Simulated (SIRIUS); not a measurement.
# Energy of GaF along an even scaling of the cell

System: GaF (F-43m, 2 atoms in the cell).
Method: Kohn-Sham DFT of a periodic cell, PBE, dojo-sr-pbe-0.4.1-standard, no spin polarisation (SIRIUS 7.12.0).

The 7 runs differ only in the geometry, by an even scaling of the cell at fixed fractional positions. The structure was built on a prototype by a generator; it need not be a known phase.

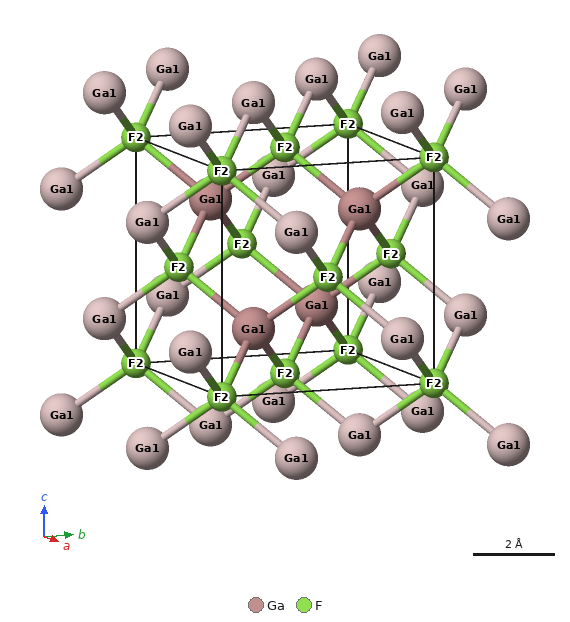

Figure 1. The structure of run 4 (ball-and-stick view of the cell 4 times as large as that of the calculation, set on its symmetry axes, seen slightly off an axis; neighbours outside the cell are drawn fainter; atoms are numbered from 1 in the order of the input). An atom can appear more than once, as a periodic image.

### Input of run 4
```
{
  "control": {
    "processing_unit": "cpu",
    "verbosity": 2,
    "num_bands_to_print": 17,
    "print_forces": true,
    "print_stress": true
  },
  "parameters": {
    "electronic_structure_method": "pseudopotential",
    "xc_functionals": ["XC_GGA_X_PBE", "XC_GGA_C_PBE"],
    "gk_cutoff": 9.2,
    "pw_cutoff": 18.4,
    "ngridk": [8, 8, 8],
    "shiftk": [0, 0, 0],
    "smearing": "fermi_dirac",
    "smearing_width": 0.0018374661,
    "num_bands": 17,
    "num_mag_dims": 0,
    "num_dft_iter": 100,
    "energy_tol": 1e-08,
    "density_tol": 1e-06
  },
  "iterative_solver": {
    "type": "davidson",
    "min_tolerance": 1e-10
  },
  "mixer": {
    "type": "anderson",
    "beta": 0.7,
    "max_history": 8
  },
  "settings": {
    "tol_ne": 1e-10,
    "pseudo_grid_cutoff": 6.5
  },
  "unit_cell": {
    "lattice_vectors": [
      [0.0, 5.378614084955, 5.378614084955],
      [5.378614084955, 0.0, 5.378614084955],
      [5.378614084955, 5.378614084955, 0.0]
    ],
    "atom_coordinate_units": "lattice",
    "atom_types": ["Ga", "F"],
    "atom_files": {
      "Ga": "Ga.json",
      "F": "F.json"
    },
    "atoms": {
      "Ga": [
        [0.25, 0.25, 0.25]
      ],
      "F": [
        [0.0, 0.0, 0.0]
      ]
    }
  }
}
```

Command:
```bash
upf_to_json Ga.upf
upf_to_json F.upf
OMP_NUM_THREADS=1 sirius.scf --input=sirius.json --output=out.json --task=0
```

Lattice vectors (Å) and fractional positions of run 4:
```
   0.000000    2.846240    2.846240
   2.846240    0.000000    2.846240
   2.846240    2.846240    0.000000
Ga  0.250000  0.250000  0.250000
F   0.000000  0.000000  0.000000
```

Run 6 differs from it as follows:
```diff
-      [0.0, 5.378614084955, 5.378614084955],
-      [5.378614084955, 0.0, 5.378614084955],
-      [5.378614084955, 5.378614084955, 0.0]
+      [0.0, 5.449393439637, 5.449393439637],
+      [5.449393439637, 0.0, 5.449393439637],
+      [5.449393439637, 5.449393439637, 0.0]
```

### Results, with one run withheld

| run | volume per atom (Å³) | free energy per atom, from the lowest run given (meV) | pressure (GPa) | gap on the mesh (eV) |
| --- | --- | --- | --- | --- |
| 1 | 21.674 | 7.25 | 1.80 | 2.03 |
| 2 | 22.135 | 3.04 | 1.12 | 2.12 |
| 3 | 22.596 | 0.69 | 0.51 | 2.20 |
| 4 | 23.058 | 0.00 | −0.04 | 2.28 |
| 5 | 23.519 | 0.81 | −0.53 | 2.36 |
| 6 | 23.980 | ? | ? | ? |
| 7 | 24.441 | 6.35 | −1.37 | 2.50 |

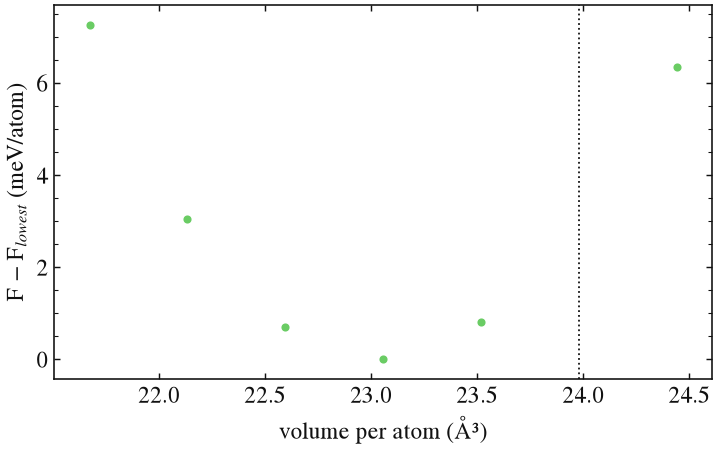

Figure 2. Free energy per atom of the runs given; the dotted line marks run 6.

Fit the runs given and predict run 6.

A cubic polynomial in V^(−2/3) (the Birch–Murnaghan form), fitted to the 6 runs given, misses them by under 0.01 meV per atom. With x = V^(−2/3) − 0.12410 Å⁻², it reads F = 0.084043 + 312.15 x + 2.7764e+05 x² + 2.898e+05 x³ (meV per atom). At run 6 it gives 2.97 meV per atom, and the run itself gives 2.98. The slope of the fit gives a pressure −dF/dV of −0.97 GPa there, and the run prints −0.98 GPa. The fit has its minimum at 23.030 Å³ per atom, where V d²F/dV² gives 26.2 GPa: the bulk modulus at this level, since symmetry fixes the shape and the positions. The gap on the mesh goes, without turning, from 2.03 eV in run 1 to 2.50 eV in run 7; run 6 has 2.43 eV. These are gaps of this functional on this mesh, which can miss the band edges; they aren't the measured gap.

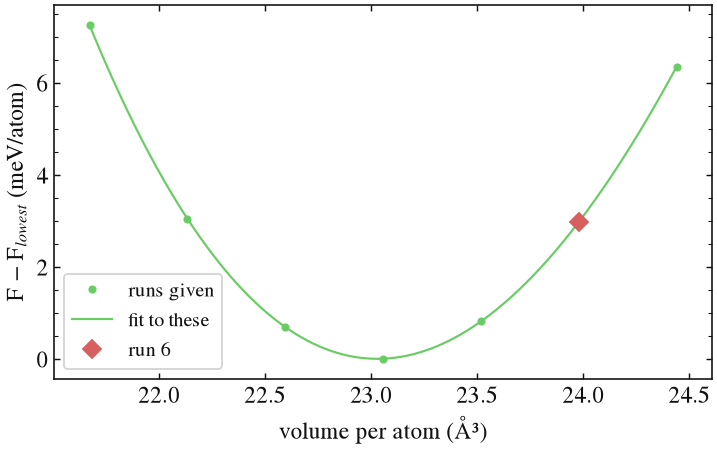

Figure 3. The fit and the withheld run.

### Some lines of the output (run 6)
```
[...]
[find] Total energy                   :    -101.14537267 (Ha),    -202.29074535 (Ry)
[find] Free energy (E-TS)             :    -101.14537267 (Ha),    -202.29074535 (Ry)
[find] band gap (eV)                  :       2.43415476
[find] Efermi                         :       0.12435586
[find] Total energy                   :    -101.14537268 (Ha),    -202.29074535 (Ry)
[find] Free energy (E-TS)             :    -101.14537268 (Ha),    -202.29074535 (Ry)
[find] band gap (eV)                  :       2.43409226
[find] Efermi                         :       0.12435730
[find] band gap (eV)                  :       2.43407224
[find] Efermi                         :       0.12435156
[find] band gap (eV)                  :       2.43405670
[find] Efermi                         :       0.12435214
[find] band gap (eV)                  :       2.43406178
[find] Efermi                         :       0.12435189
```

Timing: 7 timed runs behind this (PBE single point; inputs of 2 atoms) took 28 to 31 s of wall time each (median 29 s), on one thread of Intel Xeon 6975P-C (Granite Rapids). The hosts were shared with other jobs.
